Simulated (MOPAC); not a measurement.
# PM7-HH run of Si3H6 (SMILES [SiH2]1[SiH2][SiH2]1)

Aim: the vertical ionisation energy of Si3H6 at PM7-HH, from 2 runs. 

The calculation is run with MOPAC 23.2.5.

7 further runs of the same task are left out: 7 set aside as unsound or not needed.

### 1 The molecule

The species is Si3H6 (9 atoms), meant as a singlet with charge 0. As SMILES, `[SiH2]1[SiH2][SiH2]1`. The shape was relaxed beforehand at PM7-HH.

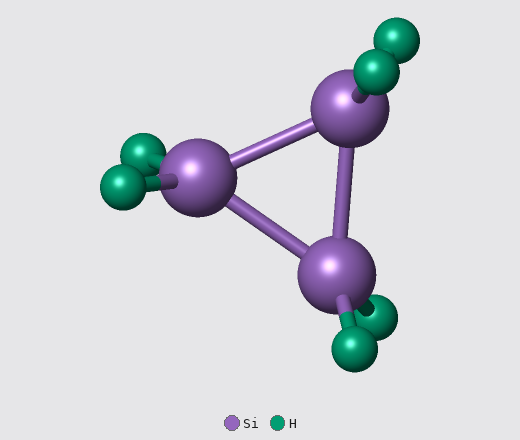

Viewed from a chosen angle; silicon purple, hydrogen teal.

### 2 Vibrational wavenumbers at PM7-HH

Contents of mol.mop:

```
pm7-hh thermo(200,600,200) force aux(precision=6) t=10m threads=1
PM7-HH frequencies

Si    -1.126964 1    -0.171496 1    -0.552235 1
Si     0.848660 1     0.772857 1    -0.521932 1
Si     0.278530 1    -0.624575 1     1.064865 1
H     -1.431471 1    -1.189616 1    -1.558395 1
H     -2.321264 1     0.628060 1    -0.276516 1
H      1.856965 1     0.382616 1    -1.508225 1
H      0.968977 1     2.201070 1    -0.226206 1
H      0.907758 1    -1.944056 1     1.133936 1
H      0.018940 1    -0.125588 1     2.415945 1
```

The run is started by

```
$ mopac mol.mop
```

mol.out:

```text
MOPAC v23.2.5
PM7-HH CALCULATION RESULTS
[...]
           Empirical Formula: H6 Si3  =     9 atoms
      MOLECULAR POINT GROUP   :   D3h
[...]
 DIPOLE           X         Y         Z       TOTAL
 POINT-CHG.    -0.000    -0.000     0.000     0.000
 HYBRID         0.001     0.000    -0.001     0.001
 SUM            0.001     0.000    -0.000     0.001
          GRADIENT NORM =   0.04670
[...]
          ZERO POINT ENERGY      31.991 KCAL/MOL
[...]
 FREQUENCY           344.02         Si1 -- Si2         +20.3% (100.2%)      0.0%
[...]
 FREQUENCY           391.48         Si3 -- H 9         +16.5% ( 63.8%)      1.9%
[...]
 FREQUENCY          2294.53         Si3 -- H 8         +29.3% ( 54.7%)     98.7%
[...]
 FREQUENCY          2297.30         Si1 -- H 5         +16.6% ( 41.1%)     98.6%
[...]
 FREQUENCY          2305.37         Si1 -- H 4         +16.6% ( 40.5%)     98.4%
[...]
 FREQUENCY          2308.89         Si3 -- H 8         +32.5% ( 56.6%)     98.1%
[...]
   TEMP. (K)   PARTITION FUNCTION   H.O.F.    ENTHALPY  HEAT CAPACITY ENTROPY
                                   KCAL/MOL   CAL/MOLE    CAL/K/MOL  CAL/K/MOL
 298.00  VIB.     0.3935D+01                  1898.4400    16.6842     9.0928
         ROT.     0.1446D+05                   888.2803     2.9808    22.0161
         INT.     0.5689D+05                  2786.7203    19.6650    31.1089
         TRA.     0.8296D+27                  1480.4672     4.9680    39.4118
         TOT.                       37.930    4267.1875    24.6330    70.5207
 200.00  VIB.     0.1589D+01                   578.5181     9.7912     3.8135
         ROT.     0.7949D+04                   596.1613     2.9808    20.8275
[...]
           FORCE CONSTANT IN CARTESIAN COORDINATES (Millidynes/A)
    ATOM   CHEMICAL       X               Y               Z
   NUMBER   SYMBOL  FORCE CONSTANT  FORCE CONSTANT  FORCE CONSTANT
      1      Si        3.544163        2.085663        4.295257
      2      Si        3.544107        2.085719        4.295257
      3      Si        1.356469        4.273357        4.295257
      4       H        0.947851        0.442577        2.104779
      5       H        0.947860        0.442648        2.104699
      6       H        0.947841        0.442597        2.104770
      7       H        0.947831        0.442667        2.104709
      8       H        0.190011        1.200528        2.104669
      9       H        0.190011        1.200387        2.104810
[...]
 * JOB ENDED NORMALLY *
[...]
```

It took 0.14 s on 1 thread of Intel Xeon Platinum 8259CL at 2.50GHz (Skylake/Cascade Lake), shared host.

### 3 The doublet cation: the energy at PM7-HH

Contents of calc.mop:

```
DISP CHARGE=1 1SCF PM7-HH AUX(PRECISION=6) T=10M THREADS=1
energy of H6Si3

Si    -1.126964 1    -0.171496 1    -0.552235 1
Si     0.848660 1     0.772857 1    -0.521932 1
Si     0.278530 1    -0.624575 1     1.064865 1
H     -1.431471 1    -1.189616 1    -1.558395 1
H     -2.321264 1     0.628060 1    -0.276516 1
H      1.856965 1     0.382616 1    -1.508225 1
H      0.968977 1     2.201070 1    -0.226206 1
H      0.907758 1    -1.944056 1     1.133936 1
H      0.018940 1    -0.125588 1     2.415945 1
```

The run is started by

```
$ mopac calc.mop
```

calc.out:

```text
MOPAC v23.2.5
PM7-HH CALCULATION RESULTS
[...]
           Empirical Formula: H6 Si3  =     9 atoms
      MOLECULAR POINT GROUP   :   D3h
[...]
     SCF FIELD WAS ACHIEVED
[...]
                              SUM =        259.43995 KCAL/MOL = FINAL HEAT OF FORMATION
          TOTAL ENERGY            =       -373.79903 EV
          ELECTRONIC ENERGY       =      -1093.28884 EV
          CORE-CORE REPULSION     =        719.48981 EV
          COSMO AREA              =        137.73 SQUARE ANGSTROMS
          COSMO VOLUME            =        137.84 CUBIC ANGSTROMS
          IONIZATION POTENTIAL    =         15.484880 EV
          ALPHA SOMO LUMO (EV)    =        -15.595 -6.876
          BETA  SOMO LUMO (EV)    =        -15.485 -9.099
          NO. OF ALPHA ELECTRONS  =          9
          NO. OF BETA  ELECTRONS  =          8
          MOLECULAR WEIGHT        =         90.3039         POINT GROUP:  D3h
[...]
                             CARTESIAN COORDINATES
   1   Si       -1.126964000    -0.171496000    -0.552235000
   2   Si        0.848660000     0.772857000    -0.521932000
   3   Si        0.278530000    -0.624575000     1.064865000
   4    H       -1.431471000    -1.189616000    -1.558395000
   5    H       -2.321264000     0.628060000    -0.276516000
   6    H        1.856965000     0.382616000    -1.508225000
   7    H        0.968977000     2.201070000    -0.226206000
   8    H        0.907758000    -1.944056000     1.133936000
   9    H        0.018940000    -0.125588000     2.415945000
           Empirical Formula: H6 Si3  =     9 atoms
      MOLECULAR POINT GROUP   :   D3h
[...]
              NET ATOMIC CHARGES AND DIPOLE CONTRIBUTIONS
  ATOM NO.   TYPE          CHARGE      No. of ELECS.   s-Pop       p-Pop       d-Pop
    1         Si           0.126623        3.8734     0.92335     2.85464     0.09539
    2         Si           0.033376        3.9666     0.86630     3.00353     0.09680
    3         Si           0.124755        3.8752     0.92097     2.85874     0.09553
    4          H           0.121381        0.8786     0.87862
    5          H           0.121386        0.8786     0.87861
    6          H           0.114677        0.8853     0.88532
    7          H           0.114680        0.8853     0.88532
    8          H           0.121560        0.8784     0.87844
    9          H           0.121562        0.8784     0.87844
 DIPOLE           X         Y         Z       TOTAL
 POINT-CHG.    -0.473    -0.430     0.281     0.698
 HYBRID        -0.517    -0.444     0.272     0.734
 SUM           -0.990    -0.874     0.553     1.432
[...]
                    (S**2)  =    0.818029
[...]
 * JOB ENDED NORMALLY *
[...]
```

It took 0.24 s on 1 thread of Intel Xeon Platinum 8259CL at 2.50GHz (Skylake/Cascade Lake), shared host.

### 4 Outcome

Level: PM7-HH.

```
                                          quantity           value
                  run 2, PM7-HH: heat of formation   37.9 kcal/mol
                      doublet cation: total energy    -13.73686 Eh
        doublet cation: HOMO energy (over α and β)       -15.48 eV
        doublet cation: LUMO energy (over α and β)        -9.10 eV
                 doublet cation: dispersion energy    -0.61 kJ/mol
                 doublet cation: heat of formation  259.4 kcal/mol
                              doublet cation: ⟨S²⟩           0.818
vertical ionisation energy (to the doublet cation)        9.606 eV
```

What this shows: The vertical ionisation energy comes to 9.61 eV (222 kcal/mol).
